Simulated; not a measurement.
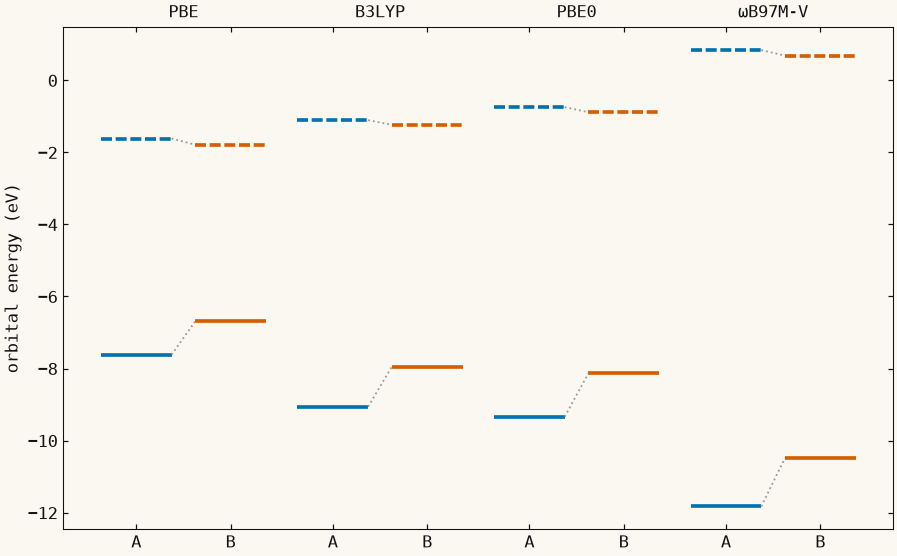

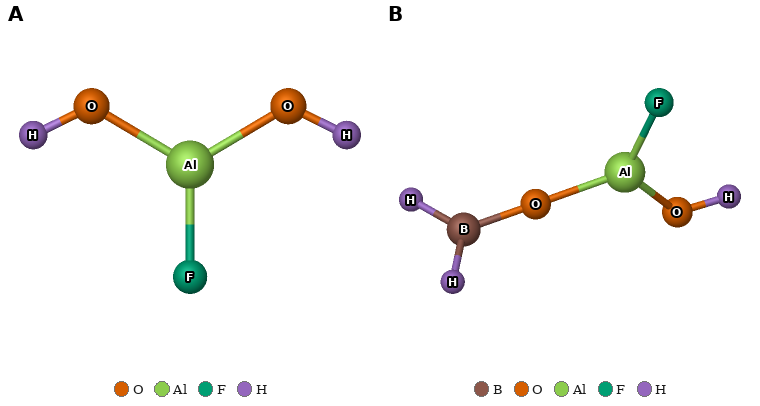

One change: A, AlH₂O₂F (SMILES [OH][Al]([OH])[F]), becomes B, AlBH₃O₂F (SMILES B[O][Al]([OH])[F]). H on O is replaced by BH₂. HOMO (solid) and LUMO (dashed) computed in def2-TZVPP at PBE0-D4/def2-TZVP geometries, both minima by their frequencies, gas phase. Empty levels above zero depend strongly on the basis.

**What does the change do to HOMO and LUMO?**

PBE: the HOMO rises by 0.92 eV, the LUMO falls by 0.17 eV, and the separation goes from 6.00 to 4.90 eV. B3LYP: the HOMO rises by 1.11 eV, the LUMO falls by 0.13 eV, and the separation goes from 7.95 to 6.72 eV. PBE0: the HOMO rises by 1.20 eV, the LUMO falls by 0.14 eV, and the separation goes from 8.59 to 7.25 eV. ωB97M-V: the HOMO rises by 1.34 eV, the LUMO falls by 0.16 eV, and the separation goes from 12.67 to 11.17 eV.

**Do the functionals agree on the effect?**

They agree on the direction for both levels; the HOMO shift lies between 0.92 and 1.34 eV and the LUMO shift between −0.17 and −0.13 eV, while the separations themselves differ by up to 6.7 eV between functionals.

Note: one conformer of each flexible molecule.
